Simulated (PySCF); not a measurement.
# Run report: C4H7Se (charge −1), NMR shielding calculation

The run: NMR shielding calculation of C4H7Se, charge −1. Method and program: GIAO PBE0/6-31G* NMR shielding, non-relativistic, gas phase (PySCF 2.14.0).

The geometry comes from this level: GFN2-xTB. It belongs to a series of runs on one base structure; here: PBE0/6-31G*; grid level 1. Figures and captions count atoms from 1; the log counts them from 0 in places.

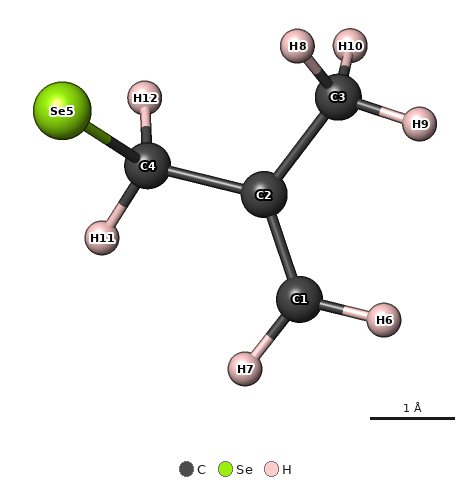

**Figure 1.** The input geometry (ball-and-stick view, seen at a tilt; atoms are numbered from 1 in the order of the input). Bond lengths as drawn: C–C 1.33 to 1.50 Å, C–H 1.08 to 1.09 Å and C–Se 1.98 Å.

**Results in brief**

```tsv
quantity	value
outcome	converged
total energy	−2557.422305 hartree
HOMO	0.47 eV
LUMO	5.03 eV
isotropic shielding, C	45.6 to 172.9 ppm
isotropic shielding, Se	1855.8 ppm
isotropic shielding, H	28.3 to 31.7 ppm
hardware	1 CPU thread, shared host
wall time	7.5 s
peak memory	0.62 GiB
```

**Notes**

Settings chosen away from the usual ones: PBE0/6-31G*; grid level 1. Spin–orbit coupling is left out, which matters for the heavy atoms. The highest filled orbital lies above zero: either the extra electron isn't bound at this level, or the self-interaction error of the functional lifts the level.

**Input**
```
{"job": {"kind": "nmr", "xc": "PBE0", "basis": "6-31G*", "pop": false, "grid": 1}, "charge": -1, "multiplicity": 1}
C     -0.173238     1.529476     0.332000
C     -0.054986     0.255100    -0.015326
C     -1.207900    -0.698562     0.025442
C      1.238202    -0.330086    -0.441806
Se     1.981639    -1.538855     0.940427
H     -1.112058     1.945863     0.666698
H      0.668058     2.203381     0.316602
H     -0.920884    -1.559944     0.626502
H     -2.097555    -0.239291     0.454066
H     -1.438699    -1.055401    -0.980334
H      1.994650     0.435675    -0.615024
H      1.123970    -0.948042    -1.335273
```

The first line tells a small driver script what to run in PySCF; the rest is the geometry in Å.

Run as:
```bash
OMP_NUM_THREADS=1 python <driver script> task.json out
```

**The program's output**
```
final grid: 45360 points
cycle   1  E = -2557.3318151524  dE = -4.922e-01  |g| = 4.782e-01  |ddm| = 3.170e+00
cycle   2  E = -2557.3546319492  dE = -2.282e-02  |g| = 4.776e-01  |ddm| = 1.825e+00
cycle   3  E = -2557.4215148066  dE = -6.688e-02  |g| = 8.003e-02  |ddm| = 8.129e-01
cycle   4  E = -2557.4221083035  dE = -5.935e-04  |g| = 2.714e-02  |ddm| = 7.007e-02
cycle   5  E = -2557.4222672667  dE = -1.590e-04  |g| = 1.233e-02  |ddm| = 3.713e-02
cycle   6  E = -2557.4223048562  dE = -3.759e-05  |g| = 1.094e-03  |ddm| = 1.121e-02
cycle   7  E = -2557.4223051228  dE = -2.666e-07  |g| = 5.242e-04  |ddm| = 2.183e-03
cycle   8  E = -2557.4223052062  dE = -8.333e-08  |g| = 6.706e-05  |ddm| = 8.079e-04
cycle   9  E = -2557.4223052075  dE = -1.285e-09  |g| = 2.932e-05  |ddm| = 1.287e-04
cycle  10  E = -2557.4223052077  dE = -2.296e-10  |g| = 4.252e-06  |ddm| = 4.295e-05
converged SCF energy = -2557.4223052077

GIAO shielding tensors (ppm)
atom      isotropic    diamagn.    paramagn.     s11        s22        s33       span
  0 C      103.113     259.202    -156.089     25.100    132.841    151.397    126.297
  1 C       45.564     243.440    -197.876    -68.958     34.574    171.076    240.034
  2 C      172.948     251.855     -78.907    155.364    170.473    193.008     37.643
  3 C      165.452     244.994     -79.542    146.016    160.076    190.264     44.249
  4 Se    1855.771    2999.760   -1143.989   1335.104   1413.134   2819.076   1483.971
  5 H       28.843      32.563      -3.720     26.458     26.721     33.351      6.893
  6 H       28.348      32.440      -4.093     25.833     26.335     32.874      7.041
  7 H       28.567      29.286      -0.719     22.087     30.575     33.038     10.951
  8 H       31.725      31.498       0.227     28.168     30.864     36.144      7.977
  9 H       31.512      30.966       0.546     27.825     30.060     36.651      8.826
 10 H       29.412      30.652      -1.240     22.415     28.754     37.067     14.652
 11 H       29.724      30.292      -0.568     23.862     28.309     37.002     13.139
```

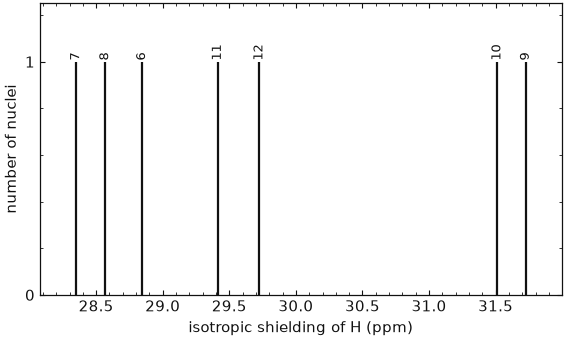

**Figure 2.** Isotropic shieldings of the hydrogen nuclei in this fixed geometry, labelled by atom number; shielding grows to the right, so chemical shift grows to the left. The least shielded is H7 (28.3 ppm), the most shielded H9 (31.7 ppm).

Hardware used: one thread of Intel Xeon Platinum 8259CL. The machine was shared with other jobs.
